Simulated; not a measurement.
# What passes: Au chain with one Na atom in line

The transmission of an Au chain with one Na atom in line, at zero bias (PBE). The grey steps count the channels that the perfect lead has open at each energy, the most that could pass. Where they leave the plot they lie above its upper end. Spin–orbit coupling is left out. Both spins are treated alike.

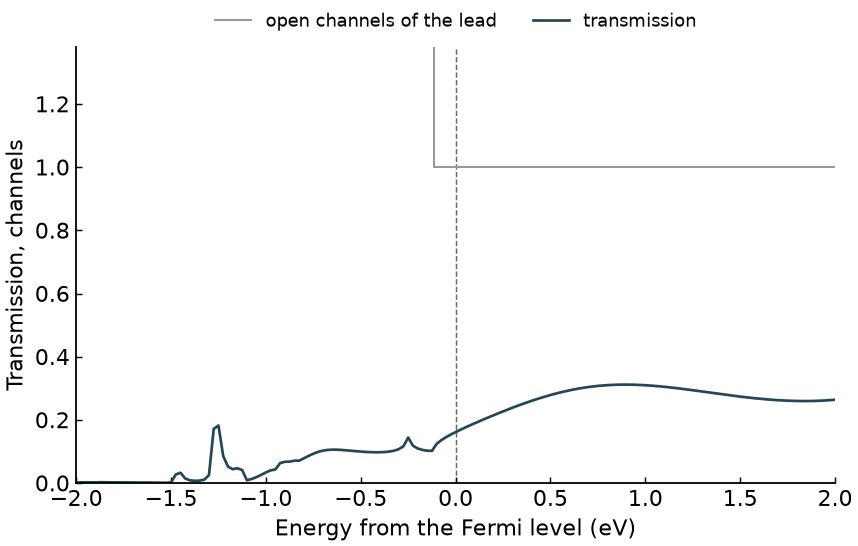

At the Fermi level the lead offers one channel for each spin, of which 0.162 gets through. That makes a conductance of 0.162 G₀ (G₀ = 2e²/h). The leads are straight, evenly spaced chains, which a free chain of such atoms needn't be. Between the leads the chain isn't straight: an atom stands 1.0 Å off the axis.

Unless a measurement is named, the values are calculated.

The run (SCF and transmission, PBE, NaAu12, 13 atoms, k-mesh 1×1×3, cutoff 420 eV) took 1.9 min on 4 threads of Arm Neoverse V1, shared host.
